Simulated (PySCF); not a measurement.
## Frequency calculation, with input and output: Si₂NH₆

Si₂NH₆, multiplicity 2, computed with HF/BFD-VDZ, UHF, core potentials bfd (PySCF 2.14.0).

The geometry was optimised with HF/BFD-VDZ saddle symmetrised. Figures and captions count atoms from 1; the log counts them from 0 in places.

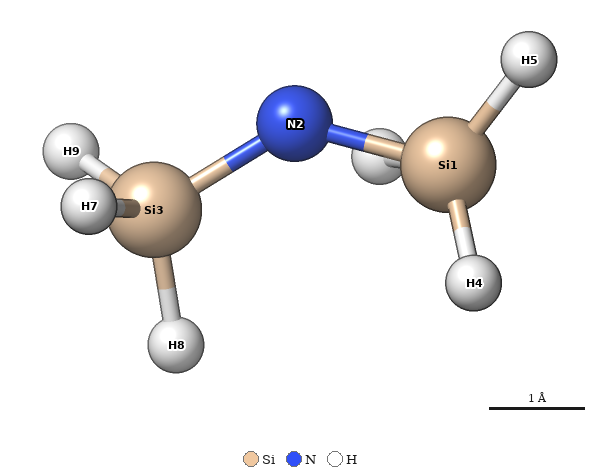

**Figure 1.** The input geometry (ball-and-stick view, seen at a tilt; atoms are numbered from 1 in the order of the input). Bond lengths as drawn: H–Si 1.48 to 1.61 Å and N–Si 1.72 to 1.74 Å.

Results in brief

```json
{"quantity": "outcome", "value": "converged"}
{"quantity": "total energy", "value": "−20.650407 hartree"}
{"quantity": "basis functions", "value": "69"}
{"quantity": "⟨S²⟩", "value": "0.813"}
{"quantity": "zero-point energy", "value": "0.053365 hartree"}
{"quantity": "dipole moment", "value": "1.23 D"}
{"quantity": "wavenumbers, lowest and highest", "value": "2301i and 2332 cm⁻¹"}
{"quantity": "hardware", "value": "1 thread of Arm Neoverse V2, 24 GiB of memory available, shared host"}
{"quantity": "wall time", "value": "2.4 min"}
{"quantity": "peak memory", "value": "0.57 GiB"}
```

The input (job.py)
```python
from pyscf import gto, symm
from pyscf.hessian import thermo

mol = gto.M(
    atom='start.xyz',
    verbose=3,
    ecp='bfd',
    basis='bfd-vdz',
    charge=0,
    spin=1,
    max_memory=1860,
)

mf = mol.UHF()
mf = mf.density_fit()
mf.kernel()

energy = mf.e_tot
print('E = %.10f Eh' % energy)
hess = mf.Hessian().kernel()
modes = thermo.harmonic_analysis(mol, hess)
thermo.dump_normal_mode(mol, modes)
symm.geom.TOLERANCE = 1e-3  # for the symmetry number
th = thermo.thermo(mf, modes['freq_au'], 298.15, 101325)
thermo.dump_thermo(mol, th)
```

File start.xyz
```
9

Si    -0.845837     0.752729    -1.137342
N      0.298528     0.469359     0.108421
Si     0.710468    -0.930720     1.064490
H     -1.346782    -0.386549    -1.946135
H     -0.565525     1.925086    -1.989676
H     -1.012076     0.923381     0.451802
H      1.832094    -1.621583     0.379784
H     -0.423220    -1.886178     1.206862
H      1.139013    -0.516927     2.420649
```

Command:
```bash
OMP_NUM_THREADS=1 python job.py
```

Log
```
WARN: Even tempered Gaussians are generated as DF auxbasis for  Si N H

WARN: HOMO -0.134511218868709 >= LUMO -0.134511218868709

converged SCF energy = -20.6504071441096  <S^2> = 0.81296575  2S+1 = 2.0620046
E = -20.6504071441 Eh
Mode                                 0                   1                   2
Irrep
Freq [cm^-1]                    -2300.7394             83.1826            133.0497
Reduced mass [au]                   1.0805              1.2125              3.5113
Force const [Dyne/A]               -3.3700              0.0049              0.0366
Char temp [K]                       0.0000            119.6812            191.4289
Normal mode                   x     y     z       x     y     z       x     y     z
       0  Si                 0.01 -0.00  0.02    0.02 -0.01 -0.02    0.02 -0.07  0.04
       1   N                 0.06 -0.02 -0.02   -0.07  0.03  0.07    0.08  0.14  0.05
       2  Si                -0.00  0.00 -0.00    0.01  0.00 -0.01   -0.05  0.01 -0.06
       3   H                -0.06  0.03  0.02    0.23 -0.01 -0.15    0.08 -0.20  0.19
       4   H                -0.06  0.01  0.02   -0.03  0.08  0.09   -0.09 -0.15 -0.10
       5   H                -0.87  0.24 -0.31   -0.15 -0.13 -0.02    0.05  0.09  0.03
       6   H                 0.00 -0.01  0.00   -0.31 -0.22 -0.31   -0.08 -0.00 -0.10
       7   H                -0.00 -0.00  0.00   -0.12  0.21  0.36   -0.13  0.08 -0.21
       8   H                 0.00 -0.01  0.00    0.49 -0.03 -0.15   -0.07 -0.16 -0.00
Mode                                 3                   4                   5
Irrep
Freq [cm^-1]                      264.0623            577.6752            692.8652
Reduced mass [au]                   1.3672              5.0574              1.1637
Force const [Dyne/A]                0.0562              0.9944              0.3291
Char temp [K]                     379.9268            831.1460            996.8787
Normal mode                   x     y     z       x     y     z       x     y     z
       0  Si                 0.02  0.02 -0.02    0.07 -0.04  0.07    0.03  0.04  0.01
       1   N                -0.10  0.01  0.08   -0.06 -0.10 -0.02   -0.05 -0.03  0.00
       2  Si                 0.02 -0.01 -0.01   -0.04  0.08 -0.06    0.01 -0.01 -0.03
       3   H                -0.33 -0.06  0.30   -0.11  0.11 -0.02    0.12 -0.26  0.38
       4   H                 0.36 -0.31 -0.35    0.15  0.03  0.20   -0.34 -0.11 -0.31
       5   H                -0.05  0.27 -0.04    0.02 -0.03  0.05   -0.13 -0.38  0.03
       6   H                 0.03  0.14 -0.15   -0.01  0.10 -0.05    0.04 -0.24  0.27
       7   H                 0.12 -0.13  0.01    0.04 -0.01  0.03   -0.07  0.10  0.06
       8   H                 0.09 -0.07 -0.01   -0.04  0.20 -0.10   -0.12  0.26 -0.06
Mode                                 6                   7                   8
Irrep
Freq [cm^-1]                      702.4493            756.2191            772.9670
Reduced mass [au]                   1.0970              1.2000              1.2601
Force const [Dyne/A]                0.3189              0.4043              0.4436
Char temp [K]                    1010.6682           1088.0310           1112.1274
Normal mode                   x     y     z       x     y     z       x     y     z
       0  Si                 0.01  0.02  0.01   -0.05  0.02  0.03   -0.02 -0.02  0.01
       1   N                 0.01 -0.02 -0.03    0.02 -0.05 -0.03    0.01  0.08  0.03
       2  Si                -0.04 -0.02  0.01   -0.00  0.02 -0.01   -0.00 -0.04 -0.03
       3   H                 0.37 -0.20  0.08    0.59 -0.22 -0.05    0.05  0.08 -0.17
       4   H                -0.36  0.03 -0.09    0.56 -0.24 -0.14    0.29 -0.02  0.09
       5   H                 0.12  0.37 -0.01   -0.08 -0.09  0.03   -0.01  0.17  0.00
       6   H                 0.02  0.31 -0.23   -0.01  0.03 -0.04    0.10 -0.20  0.30
       7   H                 0.27 -0.33  0.24   -0.05  0.07 -0.05    0.12 -0.13  0.28
       8   H                 0.10  0.15 -0.08    0.00 -0.07  0.02   -0.13  0.58 -0.18
Mode                                 9                  10                  11
Irrep
Freq [cm^-1]                      820.0608           1012.4412           1023.5745
Reduced mass [au]                   1.2025              1.1522              1.0505
Force const [Dyne/A]                0.4764              0.6958              0.6485
Char temp [K]                    1179.8849           1456.6774           1472.6958
Normal mode                   x     y     z       x     y     z       x     y     z
       0  Si                 0.01 -0.01  0.01    0.02 -0.00  0.04    0.00  0.00  0.01
       1   N                -0.09 -0.03  0.00   -0.02  0.03 -0.04   -0.00  0.00 -0.01
       2  Si                 0.04  0.00 -0.01    0.01 -0.03  0.02    0.02  0.02  0.02
       3   H                 0.23 -0.04 -0.09   -0.01  0.31 -0.42    0.01  0.06 -0.08
       4   H                -0.15  0.05  0.03   -0.16 -0.27 -0.42   -0.03 -0.06 -0.09
       5   H                 0.12  0.65 -0.03   -0.03 -0.06  0.04   -0.01 -0.04  0.01
       6   H                -0.01 -0.28  0.21    0.07  0.30 -0.19   -0.49 -0.40 -0.41
       7   H                -0.21  0.26 -0.20   -0.23  0.26 -0.04    0.21 -0.28 -0.26
       8   H                -0.11 -0.08  0.06   -0.08  0.20 -0.03   -0.36  0.20  0.07
Mode                                12                  13                  14
Irrep
Freq [cm^-1]                     1039.8159           1053.5926           1089.4670
Reduced mass [au]                   1.0578              1.1314              4.3091
Force const [Dyne/A]                0.6739              0.7400              3.0134
Char temp [K]                    1496.0636           1515.8852           1567.5005
Normal mode                   x     y     z       x     y     z       x     y     z
       0  Si                 0.00 -0.00  0.02    0.00 -0.00 -0.01   -0.03  0.01 -0.04
       1   N                -0.00  0.00 -0.01   -0.02  0.02 -0.04    0.10 -0.11  0.17
       2  Si                -0.03  0.02  0.01    0.00 -0.03  0.04   -0.01  0.03 -0.02
       3   H                 0.01  0.16 -0.22   -0.00 -0.18  0.26   -0.01  0.03 -0.08
       4   H                -0.09 -0.15 -0.22    0.13  0.16  0.26   -0.12 -0.01 -0.10
       5   H                 0.00 -0.02  0.02   -0.02 -0.00 -0.03    0.06  0.08  0.00
       6   H                 0.04 -0.23  0.33    0.00  0.16 -0.16    0.00  0.09 -0.07
       7   H                 0.20 -0.29 -0.39   -0.19  0.13 -0.53   -0.09  0.11 -0.14
       8   H                 0.57 -0.05 -0.16    0.24  0.44 -0.20    0.00  0.27 -0.10
Mode                                15                  16                  17
Irrep
Freq [cm^-1]                     1904.3107           2269.5844           2290.3725
Reduced mass [au]                   1.0332              1.0417              1.0397
Force const [Dyne/A]                2.2076              3.1615              3.2134
Char temp [K]                    2739.8791           3265.4266           3295.3361
Normal mode                   x     y     z       x     y     z       x     y     z
       0  Si                 0.01 -0.00 -0.03    0.00  0.00  0.00    0.01  0.01  0.02
       1   N                 0.01 -0.00 -0.01    0.00 -0.00  0.00    0.00 -0.00  0.00
       2  Si                -0.00  0.00  0.00   -0.03 -0.02  0.00    0.02 -0.01 -0.01
       3   H                -0.03 -0.05 -0.01   -0.07 -0.16 -0.10   -0.22 -0.50 -0.34
       4   H                 0.00  0.04 -0.01    0.01  0.03 -0.01    0.03  0.13 -0.08
       5   H                -0.29  0.12  0.93    0.00  0.00 -0.01    0.00 -0.00 -0.03
       6   H                 0.00  0.00 -0.01    0.02 -0.03 -0.02   -0.54  0.33  0.33
       7   H                -0.00  0.00 -0.00    0.73  0.61 -0.09   -0.07 -0.08  0.00
       8   H                 0.00 -0.01  0.00    0.01  0.02  0.09    0.01 -0.00 -0.00
Mode                                18                  19                  20
Irrep
Freq [cm^-1]                     2297.0685           2310.0337           2331.7206
Reduced mass [au]                   1.0422              1.0334              1.0466
Force const [Dyne/A]                3.2400              3.2489              3.3527
Char temp [K]                    3304.9702           3323.6242           3354.8268
Normal mode                   x     y     z       x     y     z       x     y     z
       0  Si                -0.01 -0.02 -0.02    0.00  0.01  0.00   -0.01 -0.03  0.02
       1   N                 0.00 -0.00 -0.00   -0.00  0.00 -0.00    0.00 -0.00  0.00
       2  Si                 0.01 -0.02 -0.02   -0.01 -0.00 -0.03   -0.00  0.00 -0.00
       3   H                 0.23  0.51  0.36   -0.06 -0.13 -0.09    0.05  0.12  0.10
       4   H                -0.02 -0.10  0.06   -0.01 -0.06  0.04    0.18  0.77 -0.54
       5   H                -0.01  0.00  0.03    0.00 -0.00 -0.00    0.00 -0.01 -0.02
       6   H                -0.49  0.30  0.29    0.12 -0.08 -0.09    0.04 -0.02 -0.02
       7   H                 0.12  0.09 -0.03   -0.11 -0.09 -0.00   -0.01 -0.01  0.00
       8   H                 0.08  0.07  0.22    0.27  0.27  0.86    0.03  0.03  0.09
temperature 298.1500 [K]
pressure 101325.00 [Pa]
Rotational constants [GHz] 31.54168 2.95753 2.85354
Symmetry number 1
Zero-point energy (ZPE) 0.05336 [Eh]   140109.701 [J/mol]
                           tot       elec      trans        rot        vib
Entropy [J/mol/K]       315.538      5.763    162.794    102.947     44.033
Cv [J/mol/K]             75.593      0.000     12.472     12.472     50.649
Cp [J/mol/K]             83.907      0.000     20.786     12.472     50.649
Internal energy [J/mol]                      3718.434   3718.434 147242.775
Internal energy [Eh]   -20.59149  -20.65041
Enthalpy [J/mol]                             6197.391   3718.434 147242.775
Enthalpy [Eh]          -20.59055
Gibbs free energy [J/mol]                  -42339.716 -26975.293 134114.360
Gibbs free energy [Eh] -20.62638
```

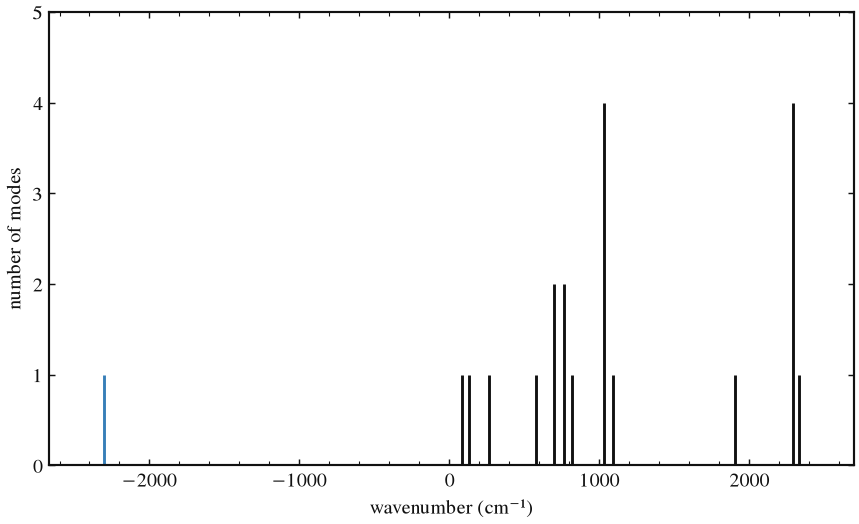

**Figure 2.** Harmonic vibrational wavenumbers from the force constants; neighbouring modes closer than 21 cm⁻¹ are counted in one stick, and imaginary ones are drawn at negative wavenumbers. 21 modes from 2301i to 2332 cm⁻¹, 1 imaginary beyond 8i (2301i cm⁻¹): a first-order saddle point, if the geometry is stationary.
